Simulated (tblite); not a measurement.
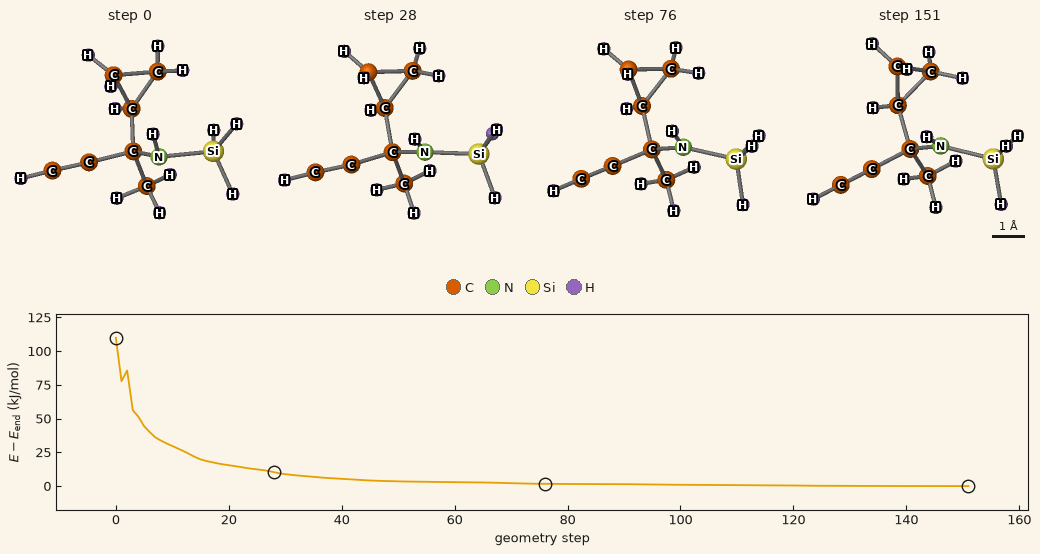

Frames of a relaxation of C7H13NSi, marked on the history of the run. The picture is a ball-and-stick view, seen face on.

Computed with GFN2-xTB geometry optimisation, gas phase in tblite. 

**Describe the path.**

An H atom moves most after the best rigid fit: 1.11 Å. By element the largest moves are H 1.11 Å, C 0.60 Å, Si 0.46 Å, N 0.37 Å. Some distances before and after: C–Si 2.898 → 3.119 Å, N–Si 1.785 → 1.712 Å, C–C 1.471 → 1.535 Å, H–N 1.064 → 1.007 Å. Among the angles between lasting bonds that change: C–N–Si 108.9° → 130.1°, Si–N–H 107.0° → 118.4°, C–C–C 112.6° → 122.0°. Among other motions, torsion angles change about C–C by about 30°, C–C by about 25°. Over 151 geometry steps the energy falls by 109.9 kJ/mol. Cost: 1.4 s on 1 thread of Arm Neoverse V1 (shared host). From step 0 to 28: an H atom moves most (0.63 Å), energy −99.6 kJ/mol. From step 28 to 76: an H atom moves most (0.61 Å), energy −8.64 kJ/mol. From step 76 to 151: H atoms move most (0.63 Å), energy −1.68 kJ/mol.

```tsv
step	E − E(0), kJ/mol
0	0.00
1	-32.13
2	-24.22
3	-53.67
4	-58.55
5	-65.47
6	-69.89
7	-73.85
8	-76.24
9	-78.31
10	-80.18
17	-92.21
25	-97.52
32	-101.97
40	-104.49
47	-106.07
55	-106.75
62	-107.08
69	-107.67
77	-108.28
84	-108.39
92	-108.55
99	-108.91
106	-109.10
114	-109.28
121	-109.54
129	-109.73
136	-109.84
144	-109.89
151	-109.92
```
